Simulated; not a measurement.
## Single-point calculation, with input and output: InHCl

- system: InHCl, multiplicity 4, SMILES [Cl][InH]
- method: wB97M-V/STO-3G, UKS

The geometry is that of the parent species in another charge or spin state. The geometry comes from this level: PBE0-D4/def2-TZVP.

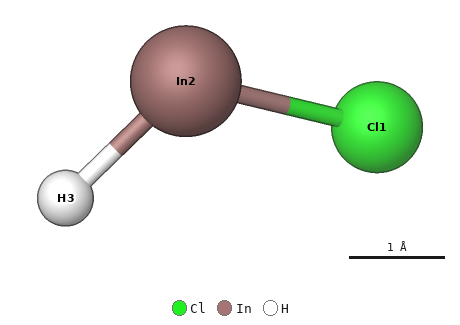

*The input geometry (ball-and-stick view, seen at a tilt; atoms are numbered from 1 in the order of the input). Sticks mark near contacts.*

## Input file
```yaml
crystal:
  periodic: [false, false, false]
  atoms:
    - symbol: Cl
      position_ang: [-1.649800, 0.396800, -0.867400]
    - symbol: In
      position_ang: [0.409500, 0.542400, 0.286100]
    - symbol: H
      position_ang: [1.229400, -1.003900, 0.568100]
basis:
  gaussian:
    orbitals: STO-3G
accuracy: high
hamiltonian:
  xc: {name: wB97M-V}
magnetization:
  spin_polarized: true
  initial_magnetization: 3
```

Machine: 1 thread of Arm Neoverse V1, 24 GiB of memory available, shared host.

Run as:
```bash
dft run in.yaml --threads 1 --pin off --max-ram 2610MiB --events-out events.jsonl --progress --plain --runs-dir runs
```

## Output
```
Functional definition: wB97M-V
  name "wB97M-V"
  parameter omega = 0.3/bohr
  parameter cx = 0.15
  parameter cx01 = 1.007
  parameter cx10 = 0.259
  parameter css00 = 0.443
  parameter css04 = -1.437
  parameter css10 = -4.535
  parameter css20 = -3.390
  parameter css43 = 4.278
  parameter cos00 = 1.000
  parameter cos10 = 1.358
  parameter cos20 = 2.924
  parameter cos21 = -8.812
  parameter cos60 = -1.390
  parameter cos61 = 9.142
  parameter b = 6.0
  parameter c = 0.01
  gx(w, u) = 1 - cx + cx01*u + cx10*w
  gss(w, u) = css00 + css04*u^4 + css10*w + css20*w^2 + css43*w^4*u^3
  gos(w, u) = cos00 + cos10*w + (cos20 + cos21*u)*w^2 + (cos60 + cos61*u)*w^6
  exchange = spin_sum(e_x_unif_sr(omega)*gx(b97_w, b97_u_x)) + cx*exact_x_sr(omega) + exact_x_lr(omega)
  correlation = spin_sum(e_c_pw_mod_same_spin*gss(b97_w, b97_u_same))
      + integral(e_c_pw_mod_opposite_spin*gos(b97_w_opposite, b97_u_opposite)) + vv10(b, c)
662 factors; integrals over basis functions are off by at most 8.9e-9 eV
138 factors; integrals over basis functions are off by at most 6.9e-10 eV
mean field evaluation 1: about -167093.3357 eV, gradient 9.9e0 eV
mean field evaluation 2: about -167094.3204 eV, gradient 5.0e0 eV
mean field evaluation 4: about -167094.6358 eV, gradient 3.7e-1 eV
mean field evaluation 8: about -167094.6530 eV, gradient 1.1e-1 eV
mean field evaluation 16: about -167094.6551 eV, gradient 1.5e-3 eV
mean field evaluation 32: about -167094.6551 eV, gradient 8.8e-8 eV
mean field -167094.65508736 eV, -6140.6153136354 hartree, gradient 8.8e-8 eV, S^2 3.754707; 5 other end points of the search recorded, 0 dependent functions left out
reference -167094.65508955 eV, -6140.6153137159 hartree; 35, 32 occupied and 2, 5 virtual orbitals, 662 factors
Total energy: -167094.65508955 eV, -6140.6153137159 hartree
```

## Results in brief

```json
{"quantity": "outcome", "value": "converged"}
{"quantity": "total energy", "value": "−6140.615314 hartree"}
{"quantity": "basis functions", "value": "37"}
{"quantity": "⟨S²⟩", "value": "3.755"}
{"quantity": "SCF solution under orbital rotations", "value": "stable"}
{"quantity": "wall time", "value": "49 s"}
{"quantity": "peak memory", "value": "0.55 GiB"}
```
